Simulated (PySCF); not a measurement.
C4H9AlF2O

```yaml
atoms:
  - { symbol: C, position_ang: [2.5775, -0.5263, 0.1634] }
  - { symbol: C, position_ang: [1.7020, 0.3214, -0.3424] }
  - { symbol: C, position_ang: [0.5359, 0.8400, 0.4369] }
  - { symbol: F, position_ang: [0.3431, 2.1740, 0.1697] }
  - { symbol: O, position_ang: [-0.6405, 0.1703, 0.0615] }
  - { symbol: Al, position_ang: [-1.1816, -1.0726, -1.3030] }
  - { symbol: C, position_ang: [-1.7587, 0.4818, 0.8214] }
  - { symbol: F, position_ang: [-1.5776, 0.0401, 2.0929] }
  - { symbol: H, position_ang: [2.4948, -0.9011, 1.1703] }
  - { symbol: H, position_ang: [3.4021, -0.8917, -0.4223] }
  - { symbol: H, position_ang: [1.7708, 0.7056, -1.3489] }
  - { symbol: H, position_ang: [0.6880, 0.7593, 1.5251] }
  - { symbol: H, position_ang: [-2.2959, -0.1388, -1.9293] }
  - { symbol: H, position_ang: [0.1731, -1.2701, -2.0517] }
  - { symbol: H, position_ang: [-1.6944, -2.1829, -0.3079] }
  - { symbol: H, position_ang: [-1.9402, 1.5632, 0.8710] }
  - { symbol: H, position_ang: [-2.6055, -0.0601, 0.3834] }
```

Geometry: GFN2-xTB.

Level of theory: wB97X-D/def2-SVPD, SCF density, gas phase (PySCF 2.14.0).

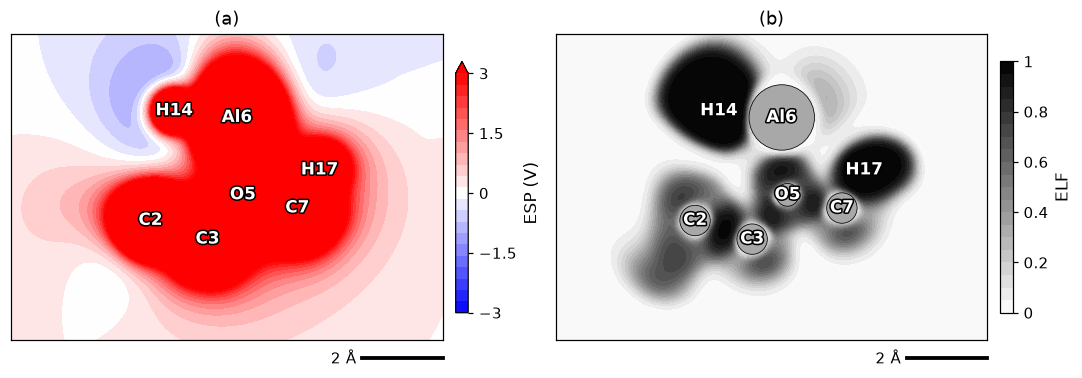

Figure 1. (a) electrostatic potential; (b) electron localisation function on the plane of atoms C3, O5 and C7. Grey discs cover the atomic cores in the ELF map.

> Interpret the plot.

The plane passes through C, O, Al and H nuclei.
C–O (1.39 Å): the ELF peaks at about 0.90 between the atoms: a polar covalent bond.
Al–O (1.92 Å): the ELF peaks at about 0.90 in the valence shell of O, 0.6 Å from its nucleus, and is about 0.40 at the midpoint.
C–H (1.10 Å): the ELF climbs to about 1 towards the hydrogen, as it does in any bond to H; an ordinary covalent bond to hydrogen.
C–C (1.50 Å): the ELF peaks at about 1 between the atoms: a shared electron pair.
Al–H (1.56 Å): the ELF climbs to about 1 towards the hydrogen.
In this plane, outside the dense part of the molecule, the potential is most negative (−1.0 V) near H14.

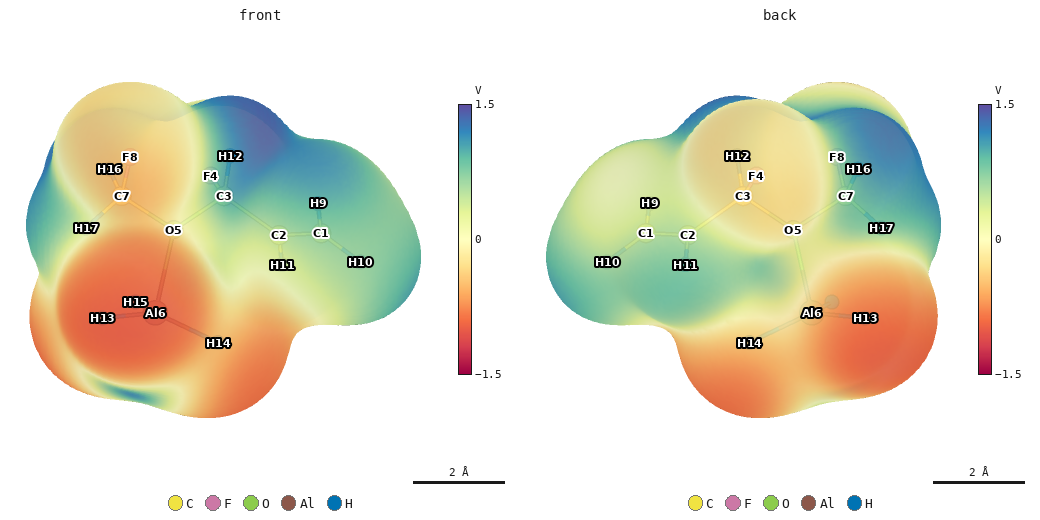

Figure 2. The molecular electrostatic potential painted on the density surface at 0.001 e/bohr³, seen from the front and from behind; the colour scale runs from red (negative) to blue (positive).

> Describe the electrostatic potential map.

The most negative region (about −1.0 V) lies over H13 and H15, the most positive (about +1.4 V) over H12.

> How polar is the molecule by this calculation?

Its dipole moment is 3.25 D.

The TDDFT wB97X-D/def2-SVPD run behind this (17 atoms in its input) needed 2.1 min (wall time) on one thread of Arm Neoverse N1, with a peak memory of 1 GiB. The host was shared with other jobs, which can slow a run.
